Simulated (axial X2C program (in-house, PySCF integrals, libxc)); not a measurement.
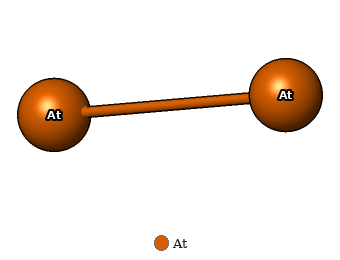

Fig. 1: The molecule at the reference distance of 2.994 Å.

## Relativistic diatomic calculation, with input and output: At₂

- system: At₂, single determinant with Ω = 0.
- method: PBE0, two-component X2C with atomic mean-field Coulomb and Gaunt terms, At dyall-cv3z (cores contracted) (axial X2C program (in-house, PySCF integrals, libxc))

Input file:
```
{"zs": [85, 85], "q": 0, "bas": ["dyall-cv3z", "dyall-cv3z"], "levels": ["PBE0", "HF", "PBE", "B97-3", "PW91"], "cc": true, "r0": 2.94, "thr": -2.0, "nmax": 140}
```

The line is the task of a batch: nuclear charges, charge, bases, the levels to run, a first guess of the distance and further settings. This report covers PBE0 with spin-orbit coupling. The log is that of the reference distance 2.994 Å.

The run was one of a batch that the task file lists, launched with:
```bash
python <driver script> task.json out
```

Output:
```
two-component X2C + atomic mean field  PBE0
basis functions 296  fitting functions 1638  grid points 5804
iter        total energy     max residual
   1     -45769.243747012     1.14e+01
   2     -45769.466325641     2.11e-03
   3     -45769.466348512     1.69e-03
   4     -45769.466425991     2.62e-04
   5     -45769.466427780     5.77e-05
   6     -45769.466427864     1.96e-05
   7     -45769.466427875     5.06e-06
   8     -45769.466427877     4.10e-07
converged
one-electron -64965.26854241  Coulomb 18807.04621340  exact exchange -207.39554304  xc functional -634.89630866  nuclear repulsion 1276.98909449  atomic mean-field constant -45.94134166
```

The points of the curve:

| R (Å) | E (hartree) | dipole (D; origin at the first atom, positive when the second is positive) | highest filled (eV) | lowest empty (eV) |
| --- | --- | --- | --- | --- |
| 2.605 | −45769.441656 | 0.00 | −5.72 | −2.57 |
| 2.724 | −45769.456855 | 0.00 | −5.85 | −2.99 |
| 2.814 | −45769.462927 | 0.00 | −5.95 | −3.27 |
| 2.904 | −45769.465802 | 0.00 | −6.03 | −3.52 |
| 2.994 | −45769.466428 | 0.00 | −6.11 | −3.75 |
| 3.099 | −45769.465183 | 0.00 | −6.19 | −3.97 |
| 3.204 | −45769.462555 | 0.00 | −6.26 | −4.17 |
| 3.338 | −45769.457968 | 0.00 | −6.35 | −4.39 |
| 3.503 | −45769.451510 | 0.00 | −6.44 | −4.60 |
| 3.743 | −45769.441885 | 0.00 | −6.54 | −4.85 |
| 4.072 | −45769.429986 | 0.00 | −6.65 | −5.10 |
| 4.491 | −45769.418235 | 0.00 | −6.64 | −5.31 |

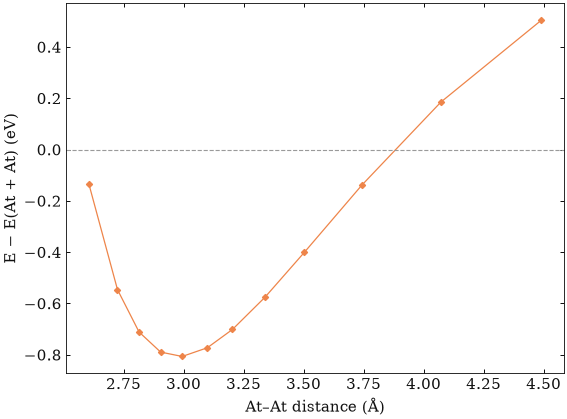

Fig. 2: Energy at 12 bond lengths, for one set of occupations held fixed; the line joins the points. A polynomial of degree 6 through 9 points gives rₑ = 2.979 Å, ωₑ = 120.6 cm⁻¹, ωₑxₑ = 0.26 cm⁻¹ and Bₑ = 0.01809 cm⁻¹. The minimum lies 0.81 eV below At + At, each computed as one determinant at the same level.

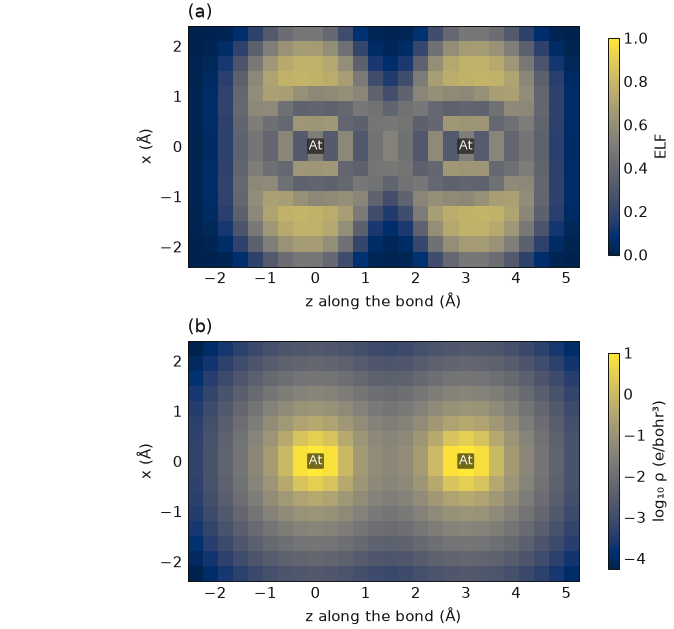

Fig. 3: (a) electron localisation function; (b) electron density on a logarithmic scale, in a plane that holds the axis, at 2.99 Å, on points 0.3 Å apart (one half computed, the other mirrored); the structure near the nuclei is finer than these points.

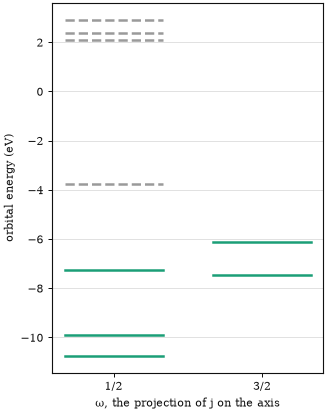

Fig. 4: Orbital energies near the frontier at 2.99 Å, filled (solid) and empty (dashed); the Kramers partners at −ω are degenerate and not drawn. The highest filled spinor (3/2; 49 % At p, 49 % At p) lies at −6.11 eV, the lowest empty one (1/2; 44 % At p, 44 % At p) at −3.75 eV.

Results in brief:

- outcome: converged
- bond length rₑ: 2.979 Å
- ωₑ: 120.6 cm⁻¹
- energy at the minimum: −45769.46645 hartree
- hardware: 2 threads of AMD EPYC (Zen 5), 128 GiB of memory available, shared host
- wall time: 7.6 s (CPU time 15 s)

Notes:

Limits: at long range the curve rises above At + At, so this determinant doesn't dissociate to them.
